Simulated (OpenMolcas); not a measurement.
# Multiconfigurational calculation, with input and output: Ta³⁺ complex

Ta³⁺ with 6 ligands (NCH; octahedron, 2.07 Å), with no charges around it. Computed at this level: state-averaged CASSCF, active space 2 electrons in the shell 5d, basis ANO-RCC-VDZP on the metal and ANO-RCC-VDZP on the ligands, DKH2 scalar Hamiltonian, spin-orbit coupling by RASSI with atomic mean-field integrals (OpenMolcas).

### Input
```
&GATEWAY
Coord
19

Ta 0.0 0.0 0.0
N 2.070000 0.000000 0.000000
C 3.220000 0.000000 0.000000
H 4.290000 0.000000 0.000000
N 0.000000 2.070000 0.000000
C 0.000000 3.220000 0.000000
H 0.000000 4.290000 0.000000
N -2.070000 0.000000 0.000000
C -3.220000 0.000000 0.000000
H -4.290000 0.000000 0.000000
N 0.000000 -2.070000 0.000000
C 0.000000 -3.220000 0.000000
H 0.000000 -4.290000 0.000000
N 0.000000 0.000000 2.070000
C 0.000000 0.000000 3.220000
H 0.000000 0.000000 4.290000
N 0.000000 0.000000 -2.070000
C 0.000000 0.000000 -3.220000
H 0.000000 0.000000 -4.290000
Basis=Ta.ANO-RCC-VDZP,C.ANO-RCC-VDZP,H.ANO-RCC-VDZP,N.ANO-RCC-VDZP
Group=XYZ
NoMove
AngMom=0.0 0.0 0.0
AMFI
RICD
&SEWARD
&RASSCF
FileOrb=start.orb
Symmetry=1
Spin=3
nActEl=2 0 0
Inactive=36 40
Ras2=5 0
CIRoot=10 10 1
SDav=10
CIMx=300
Iter=150 100
PrWF=0.3
OrbListing=Nothing
MaxOrb=0
LevShft=1.0
>>> COPY $Project.JobIph JOB001
&RASSCF
FileOrb=start.orb
Symmetry=1
Spin=1
nActEl=2 0 0
Inactive=36 40
Ras2=5 0
CIRoot=15 15 1
SDav=15
CIMx=300
Iter=150 100
PrWF=0.3
OrbListing=Nothing
MaxOrb=0
LevShft=1.0
>>> COPY $Project.JobIph JOB002
&RASSI
NrOfJobIphs=2 10 15
1 2 3 4 5 6 7 8 9 10
1 2 3 4 5 6 7 8 9 10 11 12 13 14 15
IphNames
JOB001
JOB002
EJob
SpinOrbit
DIPRint=1.0
SOCoupling=1000.0
Subsets=2
Property=9
'ANGMOM' 1 'ANGMOM' 2 'ANGMOM' 3 'MLTPL  1' 1 'MLTPL  1' 2 'MLTPL  1' 3
'AMFI' 1 'AMFI' 2 'AMFI' 3
SOProperty=3
'ANGMOM' 1 'ANGMOM' 2 'ANGMOM' 3
```

The file start.orb holds starting orbitals from an earlier step. A driver script formed the levels outside the program, from RASSI's spin-orbit matrix and the active-space energies, averaged over the components of each term or state.

Hardware: 1 thread of Arm Neoverse V2, 24 GiB of memory available, shared host.

Launched with:
```bash
OMP_NUM_THREADS=1 MOLCAS_MEM=2457 MOLCAS_PROJECT=a pymolcas a.inp > a.log  # once for each step of the input, in one work folder
```

### Output (extracts)
```
--- SEWARD ---
Basis set label: TA.ANO-RCC...7S6P4D2F1G.

      Electronic valence basis set:
      ------------------
      Associated Effective Charge  73.000000 au
      Associated Actual Charge     73.000000 au
      Nuclear Model: Point charge

      Shell  nPrim  nBasis  Cartesian Spherical Contaminant
         s      24       7        X
         p      21       6        X
         d      15       4                 X
         f      11       2                 X
         g       4       1                 X
                  Relativistic Douglas-Kroll-Hess integrals:
                    - DKH order of Hamiltonian: 2
                    - DKH order of Properties : 0
                  Atomic mean-field integrals
--- RASSCF ---
Wave function specifications:
      -----------------------------

      Number of closed shell electrons         152
      Number of electrons in active shells       2
      Max number of holes in RAS1 space          0
      Max nr of electrons in RAS3 space          0
      Number of inactive orbitals               76
      Number of active orbitals                  5
      Number of secondary orbitals             185
      Spin quantum number                      1.0
      State symmetry                             1
Orbital specifications:
      -----------------------

      Symmetry species                           1   2
                                                ag  au
      Frozen orbitals                            0   0
      Inactive orbitals                         36  40
      Active orbitals                            5   0
      RAS1 orbitals                              0   0
      RAS2 orbitals                              5   0
      RAS3 orbitals                              0   0
      Secondary orbitals                        94  91
      Deleted orbitals                           0   0
      Number of basis functions                135 131
      Number of CSFs                            10
      Number of root(s) required                10
      Iter CI   SX   CI       RASSCF       Energy    max ROT     max BLB   max BLB  Level Ln srch  Step   QN
          iter iter root      energy       change     param      element    value   shift minimum  type update
 Nr of preliminary CI iterations:   1
      Total energies have been shifted. Add               -16000.00 au
        1   1   12    0  -146.38079113    0.00E+00   7.53E-02   29  39 1 -1.91E-01*  0.82   0.00    SX    NO
        2   1   11    0  -146.61411440   -2.33E-01*  4.50E-02   29  39 1 -1.10E-01*  0.93   0.00    SX    NO
        3   1   11    0  -146.66939333   -5.53E-02*  3.33E-02   30  41 1 -6.03E-02*  0.94   0.00    SX    NO
        4   1   10    0  -146.68798671   -1.86E-02*  2.57E-02   30  41 1 -3.23E-02*  0.95   0.00    SX    NO
        5   1   10    0  -146.69531111   -7.32E-03*  3.24E-02   33  38 1 -2.01E-02*  0.95   2.50    LS   YES
        6   1   10    0  -146.69931115   -4.00E-03*  2.60E-02   13  44 2  4.33E-02*  0.95   1.19    QN   YES
        7   1   10    0  -146.70114596   -1.83E-03*  7.14E-03   13  44 2 -1.54E-02*  0.95   0.86    QN   YES
        8   1    9    0  -146.70158815   -4.42E-04*  6.01E-03   29  39 1  4.22E-03*  0.95   1.87    LS   YES
        9   1    9    0  -146.70170966   -1.22E-04*  4.95E-03   13  44 2  8.27E-03*  0.95   1.03    QN   YES
       10   1    8    0  -146.70181406   -1.04E-04*  3.07E-03   13  44 2  2.67E-03*  0.95   1.63    LS   YES
       11   1    8    0  -146.70183239   -1.83E-05* -1.43E-03   11  42 2 -9.15E-04*  0.95   1.02    QN   YES
       12   1    8    0  -146.70184062   -8.23E-06* -1.65E-03   18  52 2  4.56E-04*  0.95   2.16    LS   YES
       13   1    8    0  -146.70184394   -3.32E-06*  9.23E-04   28  57 1 -3.64E-04*  0.95   1.00    QN   YES
       14   1    7    0  -146.70184562   -1.68E-06*  1.38E-03   28  57 1 -2.30E-04*  0.95   2.50    LS   YES
       15   1    7    0  -146.70184669   -1.06E-06* -5.95E-04   17  51 2 -2.70E-04*  0.95   1.11    QN   YES
       16   1    7    0  -146.70184711   -4.20E-07* -4.13E-04   28  67 1 -9.37E-05   0.95   1.70    LS   YES
       17   1    7    0  -146.70184719   -8.42E-08* -4.42E-05   11  42 2 -1.32E-04*  0.95   0.99    QN   YES
       18   1    6    0  -146.70184724   -5.24E-08*  4.70E-05   32  50 2  3.57E-05   0.95   1.64    QN   YES
       19   1    5    0  -146.70184726   -1.63E-08*  1.98E-05   11  42 2  1.42E-05   0.95   1.15    QN   YES
       20   1    5    0  -146.70184726   -1.55E-09   1.11E-05   11  42 2  8.22E-06   0.95   2.50    QN   YES
      Convergence after 20 iterations
       21   1    5    0  -146.70184726   -8.44E-10   1.11E-05   33  38 1 -1.34E-06   0.95   2.50    QN   YES
      Natural orbitals and occupation numbers for root  1
      sym 1:   0.997111   0.002889   0.002889   0.997111  -0.000000
      Natural orbitals and occupation numbers for root  2
      sym 1:   0.997113   0.002887   0.997113   0.002887  -0.000000
      Natural orbitals and occupation numbers for root  3
      sym 1:   0.002888   0.997112  -0.000000   0.997112   0.002888
::    RASSCF root number  1 Total energy: -16146.88255692
::    RASSCF root number  2 Total energy: -16146.88255692
::    RASSCF root number  3 Total energy: -16146.88255692
::    RASSCF root number  4 Total energy: -16146.66958950
::    RASSCF root number  5 Total energy: -16146.66958950
::    RASSCF root number  6 Total energy: -16146.66958950
::    RASSCF root number  7 Total energy: -16146.63891645
::    RASSCF root number  8 Total energy: -16146.63891645
::    RASSCF root number  9 Total energy: -16146.63891645
::    RASSCF root number 10 Total energy: -16146.44528401
--- RASSCF ---
Wave function specifications:
      -----------------------------

      Number of closed shell electrons         152
      Number of electrons in active shells       2
      Max number of holes in RAS1 space          0
      Max nr of electrons in RAS3 space          0
      Number of inactive orbitals               76
      Number of active orbitals                  5
      Number of secondary orbitals             185
      Spin quantum number                      0.0
      State symmetry                             1
Orbital specifications:
      -----------------------

      Symmetry species                           1   2
                                                ag  au
      Frozen orbitals                            0   0
      Inactive orbitals                         36  40
      Active orbitals                            5   0
      RAS1 orbitals                              0   0
      RAS2 orbitals                              5   0
      RAS3 orbitals                              0   0
      Secondary orbitals                        94  91
      Deleted orbitals                           0   0
      Number of basis functions                135 131
      Number of CSFs                            15
      Number of root(s) required                15
      Iter CI   SX   CI       RASSCF       Energy    max ROT     max BLB   max BLB  Level Ln srch  Step   QN
          iter iter root      energy       change     param      element    value   shift minimum  type update
 Nr of preliminary CI iterations:   1
      Total energies have been shifted. Add               -16000.00 au
        1   1   11    0  -146.66500389    0.00E+00   6.09E-03   30  41 1  4.18E-03*  0.92   0.00    SX    NO
        2   1   11    0  -146.66541157   -4.08E-04*  4.18E-03   30  41 1  3.50E-03*  0.92   0.00    SX    NO
        3   1   10    0  -146.66560395   -1.92E-04*  3.13E-03   30  41 1  2.38E-03*  0.92   0.00    SX    NO
        4   1   10    0  -146.66570735   -1.03E-04*  2.31E-03   30  41 1  1.71E-03*  0.92   0.00    SX    NO
        5   1    9    0  -146.66576617   -5.88E-05*  3.39E-03   30  41 1  1.14E-03*  0.92   2.50    LS   YES
        6   1   10    0  -146.66582184   -5.57E-05*  3.44E-03   20  44 2 -2.01E-03*  0.92   2.04    LS   YES
        7   1   10    0  -146.66584136   -1.95E-05* -2.17E-03   20  44 2 -3.65E-03*  0.92   1.02    QN   YES
        8   1   10    0  -146.66585068   -9.32E-06*  9.07E-04   20  44 2  2.30E-03*  0.91   0.74    QN   YES
        9   1    9    0  -146.66585665   -5.97E-06*  2.51E-03   20  44 2  5.13E-04*  0.91   1.91    QN   YES
       10   1    9    0  -146.66586142   -4.77E-06*  1.92E-03   20  44 2 -5.76E-04*  0.91   1.46    QN   YES
       11   1    9    0  -146.66586307   -1.65E-06*  9.70E-04   20  44 2 -4.60E-04*  0.91   1.48    QN   YES
       12   1    8    0  -146.66586361   -5.38E-07*  2.64E-04   22  42 2 -1.06E-04*  0.91   1.37    QN   YES
       13   1    7    0  -146.66586373   -1.26E-07*  8.46E-05   30  41 1  4.65E-05   0.91   1.36    QN   YES
       14   1    7    0  -146.66586376   -2.63E-08*  4.61E-05   22  42 2  3.72E-05   0.91   1.29    QN   YES
       15   1    6    0  -146.66586376   -5.53E-09   3.10E-05   41  56 1  1.12E-05   0.91   1.47    QN   YES
      Convergence after 15 iterations
       16   1    6    0  -146.66586377   -2.32E-09   3.10E-05   20  44 2 -7.39E-06   0.91   1.47    QN   YES
      Natural orbitals and occupation numbers for root  1
      sym 1:   1.166424   0.036865   0.000000   0.796692   0.000019
      Natural orbitals and occupation numbers for root  2
      sym 1:   1.025574   0.971932   0.000000   0.002125   0.000370
      Natural orbitals and occupation numbers for root  3
      sym 1:   0.005460   0.936546   0.000171   1.057823   0.000000
::    RASSCF root number  1 Total energy: -16146.85247181
::    RASSCF root number  2 Total energy: -16146.85247181
::    RASSCF root number  3 Total energy: -16146.85247181
::    RASSCF root number  4 Total energy: -16146.84988690
::    RASSCF root number  5 Total energy: -16146.84988690
::    RASSCF root number  6 Total energy: -16146.80904264
::    RASSCF root number  7 Total energy: -16146.63338471
::    RASSCF root number  8 Total energy: -16146.63338471
::    RASSCF root number  9 Total energy: -16146.63338471
::    RASSCF root number 10 Total energy: -16146.62318549
::    RASSCF root number 11 Total energy: -16146.62318549
::    RASSCF root number 12 Total energy: -16146.62318549
::    RASSCF root number 13 Total energy: -16146.39937068
::    RASSCF root number 14 Total energy: -16146.39937068
::    RASSCF root number 15 Total energy: -16146.35327265
--- RASSI ---
SPIN-FREE ENERGIES:
  (Shifted by EMIN (a.u.) =     -16146.8825569236)

 SF State       Relative EMIN(au)   Rel lowest level(eV)    D:o, cm**(-1)

     1             0.0000000000        0.0000000000              0.0000
     2             0.0000000000        0.0000000000              0.0000
     3             0.0000000000        0.0000000000              0.0000
    11             0.0300851139        0.8186576549           6602.9193
    12             0.0300851139        0.8186576549           6602.9193
    13             0.0300851139        0.8186576549           6602.9193
    14             0.0326700204        0.8889965430           7170.2407
    15             0.0326700204        0.8889965430           7170.2407
    16             0.0735142852        2.0004256080          16134.5206
     4             0.2129674277        5.7951389318          46740.9477
     5             0.2129674277        5.7951389318          46740.9477
     6             0.2129674277        5.7951389318          46740.9477
     7             0.2436404729        6.6297950127          53472.9030
     8             0.2436404729        6.6297950127          53472.9030
     9             0.2436404729        6.6297950127          53472.9030
    17             0.2491722158        6.7803214054          54686.9802
    18             0.2491722167        6.7803214306          54686.9804
    19             0.2491722167        6.7803214306          54686.9804
    20             0.2593714289        7.0578561325          56925.4487
    21             0.2593714289        7.0578561325          56925.4487
    22             0.2593714295        7.0578561493          56925.4489
    10             0.4372729124       11.8988021137          95970.3113
    23             0.4831862440       13.1481675150         106047.1228
    24             0.4831862440       13.1481675150         106047.1228
    25             0.5292842757       14.4025588602         116164.4713
     Dipole printing threshold changed to   1.00000000E+00
Eigenvalues of complex Hamiltonian:
   -----------------------------------
  (Shifted by EMIN (a.u.) =     -16146.8825569236)

 SO State       Relative EMIN(au)   Rel lowest level(eV)    D:o, cm**(-1)

     1            -0.0065015258        0.0000000001              0.0000
     2            -0.0065015258        0.0000000000              0.0000
     3            -0.0062002267        0.0081987679             66.1275
     4            -0.0062002267        0.0081987674             66.1275
     5            -0.0062002267        0.0081987660             66.1275
     6             0.0037695948        0.2794914303           2254.2504
     7             0.0037695948        0.2794914302           2254.2504
     8             0.0037695948        0.2794914306           2254.2504
     9             0.0067507303        0.3606122610           2908.5340
    10             0.0300397874        0.9943397884           8019.8913
    11             0.0300397875        0.9943397892           8019.8913
    12             0.0300397874        0.9943397879           8019.8912
    13             0.0328938222        1.0720020310           8646.2795
    14             0.0328938222        1.0720020310           8646.2795
    15             0.0742413569        2.1971257695          17721.0144
    16             0.2090983461        5.8667713885          47318.7024
    17             0.2108795460        5.9152403078          47709.6306
    18             0.2108795460        5.9152403081          47709.6306
    19             0.2108795460        5.9152403077          47709.6306
    20             0.2144288781        6.0118225546          48488.6190
    21             0.2144288781        6.0118225534          48488.6189
    22             0.2144288781        6.0118225541          48488.6190
    23             0.2145560430        6.0152828877          48516.5284
    24             0.2145560430        6.0152828883          48516.5284
    25             0.2389854235        6.6800401948          53878.1577
    26             0.2411837143        6.7398587365          54360.6268
    27             0.2411837143        6.7398587363          54360.6268
    28             0.2411837143        6.7398587369          54360.6268
    29             0.2424470041        6.7742346035          54637.8868
    30             0.2424470045        6.7742346144          54637.8869
    31             0.2424470045        6.7742346137          54637.8869
    32             0.2472890108        6.9059923169          55700.5845
    33             0.2472890108        6.9059923174          55700.5845
    34             0.2535429119        7.0761696353          57073.1571
    35             0.2535429124        7.0761696493          57073.1572
    36             0.2535429124        7.0761696484          57073.1572
    37             0.2604662238        7.2645625501          58592.6484
    38             0.2604662238        7.2645625500          58592.6484
    39             0.2604662244        7.2645625659          58592.6486
    40             0.4385600383       12.1107421243          97679.7227
    41             0.4385600383       12.1107421243          97679.7227
Weights of the five most important spin-orbit-free states for each spin-orbit state.

 SO State  Total energy (au)           Spin-free states, spin, and weights
 -------------------------------------------------------------------------------------------------------
    1        -0.006502       2 1.0  0.6270    3 1.0  0.2648    1 1.0  0.0770   14 0.0  0.0160   15 0.0  0.0100
    2        -0.006502       1 1.0  0.5688    3 1.0  0.3811    2 1.0  0.0188   15 0.0  0.0160   14 0.0  0.0100
    3        -0.006200       3 1.0  0.4634    2 1.0  0.3547    1 1.0  0.1528   11 0.0  0.0188   13 0.0  0.0055
    4        -0.006200       3 1.0  0.4404    1 1.0  0.3879    2 1.0  0.1426   12 0.0  0.0229   13 0.0  0.0018
    5        -0.006200       2 1.0  0.4736    1 1.0  0.4303    3 1.0  0.0670   13 0.0  0.0174   11 0.0  0.0059
    6         0.003770       3 1.0  0.4977    1 1.0  0.3442    2 1.0  0.1555    6 1.0  0.0008    4 1.0  0.0005
    7         0.003770       3 1.0  0.4893    2 1.0  0.3440    1 1.0  0.1641    6 1.0  0.0007    5 1.0  0.0006
    8         0.003770       2 1.0  0.4979    1 1.0  0.4891    3 1.0  0.0104    4 1.0  0.0008    5 1.0  0.0007
    9         0.006751       3 1.0  0.3245    2 1.0  0.3245    1 1.0  0.3245   16 0.0  0.0242    7 1.0  0.0007
   10         0.030040      12 0.0  0.6421   11 0.0  0.2330   13 0.0  0.0953    1 1.0  0.0126    3 1.0  0.0098
   11         0.030040      11 0.0  0.3470   12 0.0  0.3211   13 0.0  0.3024    2 1.0  0.0108    1 1.0  0.0075
   12         0.030040      13 0.0  0.5728   11 0.0  0.3904    2 1.0  0.0116    3 1.0  0.0085   12 0.0  0.0072
```

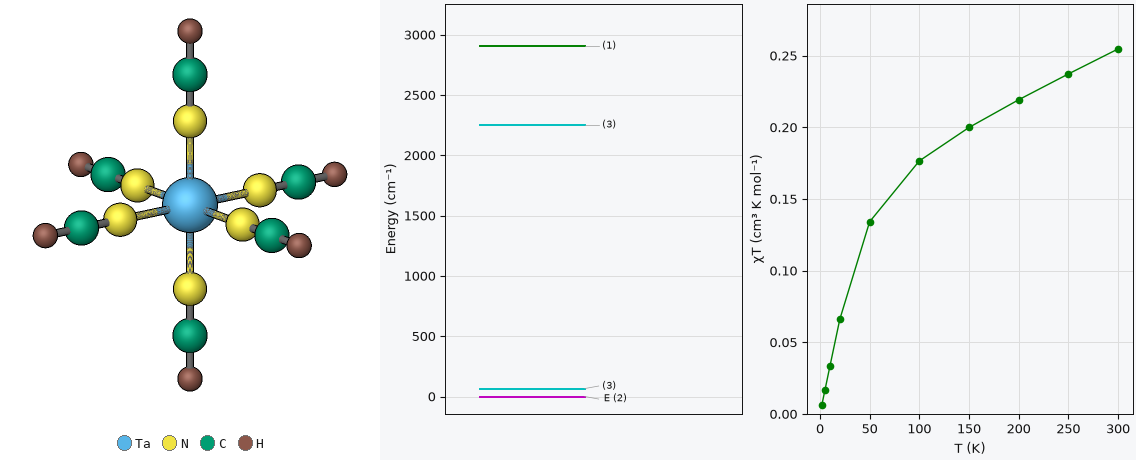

Figure 1. Ta³⁺ (5d²) with 6 ligands, HCN (bound by N), at 2.07 Å (arrangement: octahedron, Oh), and its levels and susceptibility. Labels give the representation in O, Td, D4 or D3 as the site allows (double group for half-integer spin) where it could be assigned and, in brackets, the degeneracy; spin-free states, where drawn, share the zero of the spin-orbit levels. Powder susceptibility by Van Vleck's formula. The ground level is E, doubly degenerate, 97 % from states of spin multiplicity 3. Its principal g values are all close to zero. The next level lies at 66 cm⁻¹. χT is 0.00665 cm³ K mol⁻¹ at 2 K and 0.255 at 300 K, an effective moment of 1.43 μB. The active orbitals hold 73 to 75 % metal character (Löwdin), and the Mulliken charge of the metal is +1.95.

### Summary

```tsv
quantity	value
outcome	converged
energy of the lowest spin-free term	−16146.88256 hartree
energy of the lowest spin-orbit level	−16146.88906 hartree
largest spread among components of a term	0.0 cm⁻¹
wall time	2.3 min
peak memory	0.6 GiB
```

### Remarks

Without dynamic correlation the splittings between terms come out too large, often by 20 to 50 %. Caveats: covalent bonds, ligand orbitals missing from the active space; distances are set from ionic radii, not optimised.
